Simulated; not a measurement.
## Geometry relaxation of C₇H₁₄N₂O

- system: C₇H₁₄N₂O
- method: RKS PBE-D4/def2-SVP

The geometry comes from this level: GFN2-xTB. Figures and captions count atoms from 1; the log counts them from 0 in places.

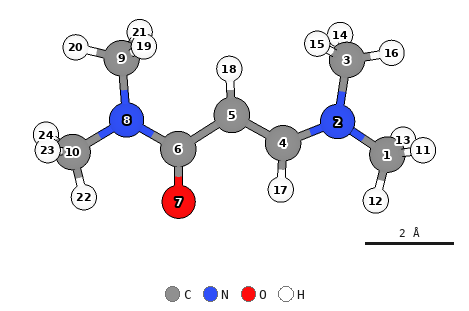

Fig. 1: The input geometry (ball-and-stick view, seen at a tilt; atoms are numbered from 1 in the order of the input). Bond lengths as drawn: C–C 1.35 to 1.46 Å, C–H 1.07 to 1.10 Å, C–N 1.35 to 1.44 Å and C–O 1.23 Å.

Key numbers

```csv
quantity,value
outcome,converged
total energy,−12489.9917 eV
mean-field energy,−12489.4242 eV
SCF solution under orbital rotations,stable
largest force (length of the vector) at the end,0.019 eV/Å
hardware,"8 threads of Intel Xeon @ 2.50GHz (Skylake/Cascade Lake), 189 GiB of memory available, shared host"
wall time,36 s (CPU time 3.4 min)
peak memory,0.36 GiB
```

Input file
```yaml
crystal:
  periodic: [false, false, false]
  atoms:
    - { symbol: C, position_ang: [-3.69618, -0.30876, -0.64491] }
    - { symbol: "N", position_ang: [-2.40754, 0.31318, -0.80373] }
    - { symbol: C, position_ang: [-2.41587, 1.70681, -1.16879] }
    - { symbol: C, position_ang: [-1.30193, -0.25815, -0.27721] }
    - { symbol: C, position_ang: [-0.07814, 0.28394, -0.11669] }
    - { symbol: C, position_ang: [0.9824, -0.56922, 0.40969] }
    - { symbol: O, position_ang: [0.79012, -1.74171, 0.71801] }
    - { symbol: "N", position_ang: [2.22327, -0.00936, 0.55402] }
    - { symbol: C, position_ang: [2.54719, 1.35463, 0.21279] }
    - { symbol: C, position_ang: [3.29509, -0.81797, 1.08367] }
    - { symbol: H, position_ang: [-4.26697, -0.22521, -1.57306] }
    - { symbol: H, position_ang: [-3.57056, -1.36271, -0.4083] }
    - { symbol: H, position_ang: [-4.27472, 0.16263, 0.15869] }
    - { symbol: H, position_ang: [-2.46437, 2.36115, -0.2904] }
    - { symbol: H, position_ang: [-1.5144, 1.94454, -1.7321] }
    - { symbol: H, position_ang: [-3.28044, 1.90662, -1.80046] }
    - { symbol: H, position_ang: [-1.41395, -1.29446, 0.01573] }
    - { symbol: H, position_ang: [0.13245, 1.30952, -0.35789] }
    - { symbol: H, position_ang: [2.34825, 1.56214, -0.84247] }
    - { symbol: H, position_ang: [3.6082, 1.51435, 0.39486] }
    - { symbol: H, position_ang: [1.98659, 2.06702, 0.82576] }
    - { symbol: H, position_ang: [2.88521, -1.80281, 1.30079] }
    - { symbol: H, position_ang: [4.10344, -0.91628, 0.35401] }
    - { symbol: H, position_ang: [3.69313, -0.38024, 2.00309] }
basis:
  gaussian: { orbitals: def2-SVP }
hamiltonian:
  xc: pbe
  dispersion: d4
relax:
  f_tol: 0.03
  max_steps: 200
```

Command:
```bash
dft run input.yaml --threads 8 --pin off --max-ram 22528MiB --backend cpu --events-out ev --progress --plain --runs-dir out
```

What the program printed
```
The last accepted step is kept in [file] (removed where the run ends without a failure and the disk answers)
Engine: dft, x86_64-unknown-linux-gnu
Functional definition: PBE
  parameter kappa = 0.804
  parameter beta = 0.06672455060314922
  exchange = pbe_x(kappa = kappa, mu = beta*pi^2/3)
  correlation = pbe_c(beta = beta)
2405 factors; their error is unknown
mean field evaluation 1: about -12470.0886 eV, gradient 8.9e1 eV
mean field evaluation 2: about -12445.1533 eV, gradient 1.3e2 eV
mean field evaluation 4: about -12489.1549 eV, gradient 1.1e1 eV
mean field evaluation 8: about -12489.3934 eV, gradient 2.6e-1 eV
mean field evaluation 16: about -12489.2603 eV, gradient 3.3e-3 eV
mean field -12489.26028501 eV, -458.9718499495 hartree, gradient 6.2e-5 eV, S^2 0.000000; 0 other end points of the search recorded, 0 dependent functions left out
the calculation of the forces begins
reference -12489.26033033 eV, -458.9718516149 hartree; 39, 39 occupied and 171, 171 virtual orbitals, 2405 factors
relax step   1: F+E_penalty+E_count = -12489.83393683 eV  Δ(F+E_penalty+E_count) = +0.000e0 eV  max|allowed force component| = 1.326e0 eV/Å  Δτ_max = 0.0000 Å  (34 SCF iters, accepted)
these checks for a lower state are left out or cut short: starts, cluster_reference, orbital_swaps, neighbouring_geometries, increment
2405 factors; their error is unknown
mean field -12489.40780110 eV, -458.9772710659 hartree, gradient 1.3e-5 eV, S^2 0.000000; 0 other end points of the search recorded, 0 dependent functions left out
the calculation of the forces begins
reference -12489.40784671 eV, -458.9772727419 hartree; 39, 39 occupied and 171, 171 virtual orbitals, 2405 factors
relax step   2: F+E_penalty+E_count = -12489.97684390 eV  Δ(F+E_penalty+E_count) = -1.429e-1 eV  max|allowed force component| = 3.462e-1 eV/Å  Δτ_max = 0.0461 Å  (32 SCF iters, accepted)
these checks for a lower state are left out or cut short: starts, cluster_reference, orbital_swaps, neighbouring_geometries, increment
2405 factors; their error is unknown
mean field evaluation 32: about -12489.4223 eV, gradient 4.8e-1 eV
mean field -12489.42283907 eV, -458.9778237008 hartree, gradient 1.3e-5 eV, S^2 0.000000; 0 other end points of the search recorded, 0 dependent functions left out
the calculation of the forces begins
reference -12489.42288473 eV, -458.9778253789 hartree; 39, 39 occupied and 171, 171 virtual orbitals, 2405 factors
relax step   3: F+E_penalty+E_count = -12489.99026512 eV  Δ(F+E_penalty+E_count) = -1.342e-2 eV  max|allowed force component| = 1.002e-1 eV/Å  Δτ_max = 0.0289 Å  (34 SCF iters, accepted)
these checks for a lower state are left out or cut short: starts, cluster_reference, orbital_swaps, neighbouring_geometries, increment
2405 factors; their error is unknown
mean field -12489.42307076 eV, -458.9778322155 hartree, gradient 1.3e-5 eV, S^2 0.000000; 0 other end points of the search recorded, 0 dependent functions left out
the calculation of the forces begins
reference -12489.42311637 eV, -458.9778338915 hartree; 39, 39 occupied and 171, 171 virtual orbitals, 2405 factors
relax step   4: F+E_penalty+E_count = -12489.99051674 eV  Δ(F+E_penalty+E_count) = -2.516e-4 eV  max|allowed force component| = 7.449e-2 eV/Å  Δτ_max = 0.0206 Å  (34 SCF iters, accepted)
these checks for a lower state are left out or cut short: starts, cluster_reference, orbital_swaps, neighbouring_geometries, increment
2405 factors; their error is unknown
mean field -12489.42317138 eV, -458.9778359132 hartree, gradient 1.3e-5 eV, S^2 0.000000; 0 other end points of the search recorded, 0 dependent functions left out
the calculation of the forces begins
reference -12489.42321704 eV, -458.9778375909 hartree; 39, 39 occupied and 171, 171 virtual orbitals, 2405 factors
relax step   5: F+E_penalty+E_count = -12489.99058118 eV  Δ(F+E_penalty+E_count) = -6.444e-5 eV  max|allowed force component| = 1.244e-1 eV/Å  Δτ_max = 0.0304 Å  (34 SCF iters, accepted)
these checks for a lower state are left out or cut short: starts, cluster_reference, orbital_swaps, neighbouring_geometries, increment
2405 factors; their error is unknown
mean field -12489.42410768 eV, -458.9778703217 hartree, gradient 1.3e-5 eV, S^2 0.000000; 0 other end points of the search recorded, 0 dependent functions left out
the calculation of the forces begins
reference -12489.42415332 eV, -458.9778719986 hartree; 39, 39 occupied and 171, 171 virtual orbitals, 2405 factors
relax step   6: F+E_penalty+E_count = -12489.99167178 eV  Δ(F+E_penalty+E_count) = -1.091e-3 eV  max|allowed force component| = 1.655e-2 eV/Å  Δτ_max = 0.0139 Å  (35 SCF iters, accepted)
2405 factors; their error is unknown
mean field evaluation 64: about -12489.4462 eV, gradient 7.3e0 eV
```

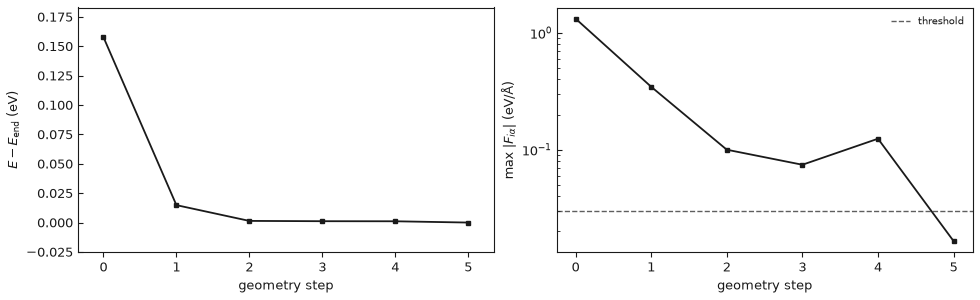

Fig. 2: Progress of the relaxation, step by step (the first geometry is step 0 here and step 1 in the log).

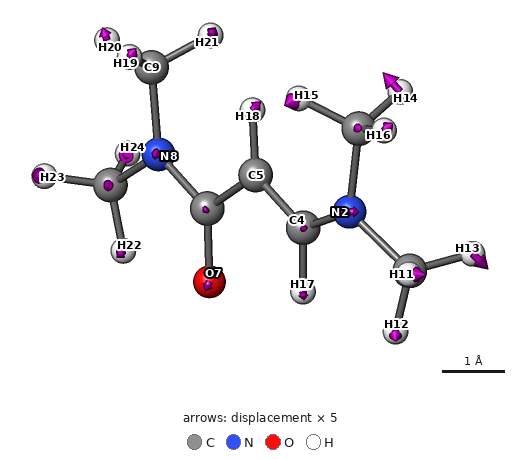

Fig. 3: The starting structure with the displacements as pink arrows, magnified 5 times (ball-and-stick view, seen at a tilt). The two geometries are laid on each other by the best rigid fit. Over 5 geometry steps the energy falls by 0.158 eV. The largest force component goes from 1.3 to 0.017 eV/Å. The largest move after the best rigid fit is that of H14, 0.087 Å. Largest moves by element: H 0.087 Å, C 0.036 Å, O 0.034 Å, N 0.034 Å. Among the contacts that change: C6–N8 1.369 → 1.394 Å, C5–H18 1.074 → 1.097 Å, C4–H17 1.083 → 1.105 Å, C4–C5 1.348 → 1.370 Å. (Atoms are counted from 1 in the order of the input.)

```
mean field -12489.42410768 eV, -458.9778703217 hartree, gradient 2.7e-5 eV, S^2 0.000000; 1 other end points of the search recorded, 0 dependent functions left out
the calculation of the forces begins
reference -12489.42415332 eV, -458.9778719986 hartree; 39, 39 occupied and 171, 171 virtual orbitals, 2405 factors
Total energy: -12489.99171741 eV, -458.9987295943 hartree
Atom 0 at    -3.731476    -0.312382    -0.640118 Å, force    -0.005792    -0.000422     0.002633 eV/Å
Atom 1 at    -2.436894     0.321596    -0.789665 Å, force    -0.003867    -0.003004     0.003969 eV/Å
Atom 2 at    -2.413173     1.711408    -1.190942 Å, force    -0.000283     0.006663    -0.003580 eV/Å
Atom 3 at    -1.316405    -0.264971    -0.280599 Å, force    -0.004654    -0.008923     0.016548 eV/Å
Atom 4 at    -0.075314     0.290729    -0.116803 Å, force     0.006120     0.003526    -0.005245 eV/Å
Atom 5 at     0.993388    -0.585998     0.406515 Å, force     0.005412     0.001714     0.007419 eV/Å
Atom 6 at     0.790731    -1.774079     0.706765 Å, force     0.000186     0.004771    -0.005819 eV/Å
Atom 7 at     2.254569    -0.013072     0.558971 Å, force    -0.016339    -0.006355    -0.003987 eV/Å
Atom 8 at     2.549292     1.365881     0.219706 Å, force     0.006388     0.008784    -0.002063 eV/Å
Atom 9 at     3.324089    -0.829927     1.096977 Å, force     0.011098    -0.002347     0.003059 eV/Å
Atom 10 at    -4.330743    -0.209538    -1.570207 Å, force     0.001153    -0.003599     0.002944 eV/Å
Atom 11 at    -3.594363    -1.390527    -0.432396 Å, force     0.002527     0.002796    -0.003420 eV/Å
Atom 12 at    -4.325701     0.124296     0.197760 Å, force     0.002353    -0.001682    -0.005070 eV/Å
Atom 13 at    -2.397309     2.408433    -0.319275 Å, force     0.006224    -0.004384    -0.000693 eV/Å
Atom 14 at    -1.511595     1.916896    -1.804468 Å, force    -0.003942    -0.001850    -0.002116 eV/Å
Atom 15 at    -3.308241     1.939940    -1.801872 Å, force     0.006304     0.001287     0.003656 eV/Å
Atom 16 at    -1.422713    -1.321962     0.021732 Å, force     0.002714     0.012454    -0.008361 eV/Å
Atom 17 at     0.114523     1.345511    -0.351226 Å, force    -0.002899    -0.006693    -0.002946 eV/Å
Atom 18 at     2.330302     1.597763    -0.845826 Å, force    -0.002089    -0.001472     0.005580 eV/Å
Atom 19 at     3.628168     1.552544     0.380094 Å, force    -0.003472    -0.002538    -0.003496 eV/Å
Atom 20 at     1.990930     2.094408     0.850035 Å, force     0.001290    -0.002308     0.000027 eV/Å
Atom 21 at     2.902791    -1.831977     1.299334 Å, force    -0.000865     0.002717    -0.001007 eV/Å
Atom 22 at     4.167325    -0.929178     0.376508 Å, force    -0.004080     0.003422     0.003657 eV/Å
Atom 23 at     3.728089    -0.406145     2.044102 Å, force    -0.003486    -0.002555    -0.001689 eV/Å
Dipole moment:    -0.405349     0.729618    -0.284006 e Å
```

Trajectory as extended XYZ (Å, eV, eV/Å), 6 frames, from step=1 to step=6
```
24
Properties=species:S:1:pos:R:3:forces:R:3 step=1 energy=-12489.83394
C    -3.6962   -0.3088   -0.6449    0.2912   0.1866  -0.0953
N    -2.4075    0.3132   -0.8037   -0.2594   0.1683  -0.0989
C    -2.4159    1.7068   -1.1688    0.0477  -0.4775   0.0809
C    -1.3019   -0.2581   -0.2772   -0.4348  -0.0127  -0.2250
C    -0.0781    0.2839   -0.1167    0.5383   0.1861   0.1189
C     0.9824   -0.5692    0.4097   -0.1380   0.2524  -0.1332
O     0.7901   -1.7417    0.7180   -0.3347  -1.3260   0.3265
N     2.2233   -0.0094    0.5540    0.7454   0.2886   0.1035
C     2.5472    1.3546    0.2128   -0.2974  -0.3942   0.0603
C     3.2951   -0.8180    1.0837   -0.3758   0.1345  -0.1353
H    -4.2670   -0.2252   -1.5731   -0.4044   0.0062  -0.4760
H    -3.5706   -1.3627   -0.4083    0.0529  -0.6216   0.1487
H    -4.2747    0.1626    0.1587   -0.3961   0.1983   0.4522
H    -2.4644    2.3611   -0.2904    0.0031   0.4265   0.4741
H    -1.5144    1.9445   -1.7321    0.5370   0.2201  -0.3319
H    -3.2804    1.9066   -1.8005   -0.4725   0.1737  -0.3639
H    -1.4140   -1.2945    0.0157   -0.0479  -0.7253   0.2404
H     0.1325    1.3095   -0.3579    0.0505   0.8201  -0.2128
H     2.3483    1.5621   -0.8425   -0.0757   0.2373  -0.5661
H     3.6082    1.5144    0.3949    0.5673   0.1639   0.0664
H     1.9866    2.0670    0.8258   -0.2583   0.4993   0.2730
H     2.8852   -1.8028    1.3008   -0.1912  -0.5273   0.1207
H     4.1034   -0.9163    0.3540    0.5407  -0.0833  -0.3581
H     3.6931   -0.3802    2.0031    0.3120   0.2061   0.5310
24
Properties=species:S:1:pos:R:3:forces:R:3 step=2 energy=-12489.97684
C    -3.7212   -0.3108   -0.6437    0.1074   0.0519  -0.0325
N    -2.4267    0.3169   -0.8031   -0.0939   0.0856  -0.0427
C    -2.4191    1.7130   -1.1809    0.0095  -0.1715   0.0310
C    -1.3098   -0.2645   -0.2888   -0.1438  -0.0019   0.0138
C    -0.0738    0.2857   -0.1191    0.1647   0.0735   0.0038
C     0.9913   -0.5826    0.4097   -0.1528  -0.1390   0.0137
O     0.7909   -1.7678    0.7174   -0.0682  -0.1891   0.0320
N     2.2430   -0.0134    0.5601    0.3462   0.1478   0.0395
C     2.5502    1.3621    0.2155   -0.1051  -0.1797   0.0273
C     3.3175   -0.8273    1.0929   -0.1433   0.0580  -0.0516
H    -4.3130   -0.2252   -1.5741   -0.1086   0.0074  -0.1315
H    -3.5893   -1.3794   -0.4139    0.0217  -0.1707   0.0378
H    -4.3097    0.1480    0.1785   -0.1099   0.0516   0.1299
H    -2.4494    2.3866   -0.2987    0.0106   0.1289   0.1260
H    -1.5083    1.9451   -1.7585    0.1535   0.0502  -0.0961
H    -3.2947    1.9290   -1.8148   -0.1313   0.0531  -0.0961
H    -1.4244   -1.3121    0.0204    0.0157  -0.2004   0.0363
H     0.1306    1.3312   -0.3558   -0.0265   0.2014  -0.0659
H     2.3487    1.5823   -0.8501   -0.0261   0.0610  -0.1637
H     3.6216    1.5413    0.3932    0.1677   0.0470   0.0196
H     1.9845    2.0884    0.8308   -0.0782   0.1399   0.0857
H     2.9028   -1.8244    1.3061   -0.0669  -0.1400   0.0267
H     4.1453   -0.9276    0.3644    0.1621  -0.0215  -0.0984
H     3.7235   -0.3947    2.0275    0.0958   0.0565   0.1554
24
Properties=species:S:1:pos:R:3:forces:R:3 step=3 energy=-12489.99027
C    -3.7316   -0.3119   -0.6395    0.0072  -0.0071  -0.0031
N    -2.4365    0.3206   -0.7942   -0.0183   0.0388   0.0048
C    -2.4183    1.7140   -1.1865    0.0065  -0.0144   0.0126
C    -1.3159   -0.2638   -0.2822    0.0029  -0.0540  -0.0696
C    -0.0741    0.2896   -0.1193    0.0230   0.0281   0.0235
C     0.9932   -0.5853    0.4096   -0.0550  -0.1002  -0.0048
O     0.7893   -1.7737    0.7126    0.0118   0.0654  -0.0187
N     2.2526   -0.0132    0.5624    0.0836   0.0354   0.0082
C     2.5518    1.3648    0.2173   -0.0154  -0.0267   0.0036
C     3.3250   -0.8305    1.0973   -0.0282   0.0088  -0.0067
H    -4.3300   -0.2221   -1.5717    0.0055   0.0033   0.0045
H    -3.5943   -1.3871   -0.4173    0.0004   0.0052  -0.0027
H    -4.3265    0.1365    0.1917    0.0013  -0.0061  -0.0040
H    -2.4288    2.4042   -0.3088    0.0056  -0.0020  -0.0142
H    -1.5060    1.9323   -1.7787   -0.0039  -0.0041  -0.0022
H    -3.3015    1.9380   -1.8165    0.0025  -0.0020   0.0114
H    -1.4188   -1.3261    0.0026   -0.0028   0.0299   0.0458
H     0.1212    1.3428   -0.3564   -0.0238   0.0001   0.0076
H     2.3454    1.5901   -0.8522   -0.0006  -0.0007   0.0041
H     3.6285    1.5519    0.3903   -0.0046   0.0003  -0.0030
H     1.9850    2.0957    0.8367    0.0027   0.0013   0.0007
H     2.9038   -1.8317    1.3040   -0.0008   0.0026  -0.0021
H     4.1641   -0.9314    0.3725   -0.0008   0.0016   0.0041
H     3.7328   -0.4039    2.0413    0.0011  -0.0032   0.0001
24
Properties=species:S:1:pos:R:3:forces:R:3 step=4 energy=-12489.99052
C    -3.7304   -0.3109   -0.6425   -0.0184   0.0047   0.0231
N    -2.4357    0.3218   -0.7902    0.0024   0.0004   0.0140
C    -2.4191    1.7120   -1.1893   -0.0027  -0.0016  -0.0113
C    -1.3158   -0.2638   -0.2782    0.0089  -0.0290  -0.0745
C    -0.0740    0.2896   -0.1146    0.0112   0.0248   0.0199
C     0.9945   -0.5861    0.4100   -0.0210  -0.0541   0.0163
O     0.7919   -1.7734    0.7152   -0.0069   0.0250  -0.0230
N     2.2555   -0.0142    0.5591    0.0066   0.0124   0.0034
C     2.5509    1.3642    0.2174    0.0212  -0.0017  -0.0018
C     3.3252   -0.8305    1.0977    0.0257   0.0030  -0.0037
H    -4.3285   -0.2041   -1.5728   -0.0024  -0.0150   0.0060
H    -3.5975   -1.3888   -0.4329    0.0104  -0.0120  -0.0120
H    -4.3224    0.1278    0.1957   -0.0130  -0.0030  -0.0053
H    -2.4166    2.4085   -0.3183    0.0099   0.0103   0.0251
H    -1.5153    1.9254   -1.7958    0.0065   0.0017  -0.0146
H    -3.3133    1.9321   -1.8049    0.0206   0.0102  -0.0035
H    -1.4186   -1.3257    0.0062   -0.0091   0.0115   0.0423
H     0.1190    1.3444   -0.3455   -0.0192   0.0075  -0.0056
H     2.3368    1.5939   -0.8495   -0.0061  -0.0022  -0.0007
H     3.6288    1.5518    0.3821    0.0025  -0.0040  -0.0047
H     1.9909    2.0941    0.8438   -0.0103   0.0025   0.0068
H     2.9052   -1.8313    1.3075   -0.0152   0.0031  -0.0024
H     4.1652   -0.9354    0.3744    0.0001   0.0059   0.0034
H     3.7337   -0.4018    2.0404   -0.0018  -0.0004   0.0028
24
Properties=species:S:1:pos:R:3:forces:R:3 step=5 energy=-12489.99058
C    -3.7315   -0.3127   -0.6408   -0.0127  -0.0060   0.0064
N    -2.4368    0.3211   -0.7925    0.0048  -0.0073  -0.0025
C    -2.4141    1.7115   -1.1924    0.0017   0.0137  -0.0131
C    -1.3153   -0.2663   -0.2859   -0.0365   0.0063   0.1244
C    -0.0752    0.2908   -0.1170    0.0119  -0.0002  -0.0217
C     0.9938   -0.5863    0.4063    0.0071  -0.0108   0.0003
O     0.7915   -1.7757    0.7033    0.0053   0.0353  -0.0029
N     2.2553   -0.0132    0.5594   -0.0286  -0.0106  -0.0008
C     2.5498    1.3660    0.2203    0.0113   0.0194  -0.0032
C     3.3251   -0.8306    1.0965    0.0174  -0.0065   0.0055
H    -4.3326   -0.2098   -1.5702    0.0094  -0.0048   0.0139
H    -3.5943   -1.3912   -0.4329    0.0015   0.0169  -0.0079
H    -4.3247    0.1242    0.1983    0.0119  -0.0052  -0.0160
H    -2.3998    2.4086   -0.3201    0.0065  -0.0195  -0.0109
H    -1.5118    1.9185   -1.8052   -0.0154  -0.0049   0.0058
H    -3.3092    1.9398   -1.8042    0.0186  -0.0017   0.0104
H    -1.4266   -1.3184    0.0346    0.0205   0.0230  -0.0738
H     0.1135    1.3473   -0.3469   -0.0012  -0.0250  -0.0155
H     2.3328    1.5980   -0.8461   -0.0011  -0.0066   0.0183
H     3.6287    1.5535    0.3828   -0.0174  -0.0058  -0.0044
H     1.9897    2.0946    0.8496    0.0082  -0.0111  -0.0066
H     2.9034   -1.8329    1.2987    0.0043   0.0134  -0.0037
H     4.1685   -0.9299    0.3754   -0.0172   0.0048   0.0120
H     3.7301   -0.4072    2.0439   -0.0102  -0.0071  -0.0139
24
Properties=species:S:1:pos:R:3:forces:R:3 step=6 energy=-12489.99167
C    -3.7315   -0.3124   -0.6401   -0.0058  -0.0004   0.0026
N    -2.4369    0.3216   -0.7897   -0.0039  -0.0030   0.0040
C    -2.4132    1.7114   -1.1909   -0.0003   0.0067  -0.0036
C    -1.3164   -0.2650   -0.2806   -0.0047  -0.0089   0.0165
C    -0.0753    0.2907   -0.1168    0.0061   0.0035  -0.0052
C     0.9934   -0.5860    0.4065    0.0054   0.0017   0.0074
O     0.7907   -1.7741    0.7068    0.0002   0.0048  -0.0058
N     2.2546   -0.0131    0.5590   -0.0163  -0.0064  -0.0040
C     2.5493    1.3659    0.2197    0.0064   0.0088  -0.0021
C     3.3241   -0.8299    1.0970    0.0111  -0.0023   0.0031
H    -4.3307   -0.2095   -1.5702    0.0012  -0.0036   0.0029
H    -3.5944   -1.3905   -0.4324    0.0025   0.0028  -0.0034
H    -4.3257    0.1243    0.1978    0.0024  -0.0017  -0.0051
H    -2.3973    2.4084   -0.3193    0.0062  -0.0044  -0.0007
H    -1.5116    1.9169   -1.8045   -0.0039  -0.0019  -0.0021
H    -3.3082    1.9399   -1.8019    0.0063   0.0013   0.0037
H    -1.4227   -1.3220    0.0217    0.0027   0.0125  -0.0084
H     0.1145    1.3455   -0.3512   -0.0029  -0.0067  -0.0029
H     2.3303    1.5978   -0.8458   -0.0021  -0.0015   0.0056
H     3.6282    1.5525    0.3801   -0.0035  -0.0025  -0.0035
H     1.9909    2.0944    0.8500    0.0013  -0.0023   0.0000
H     2.9028   -1.8320    1.2993   -0.0009   0.0027  -0.0010
H     4.1673   -0.9292    0.3765   -0.0041   0.0034   0.0037
H     3.7281   -0.4061    2.0441   -0.0035  -0.0026  -0.0017
```
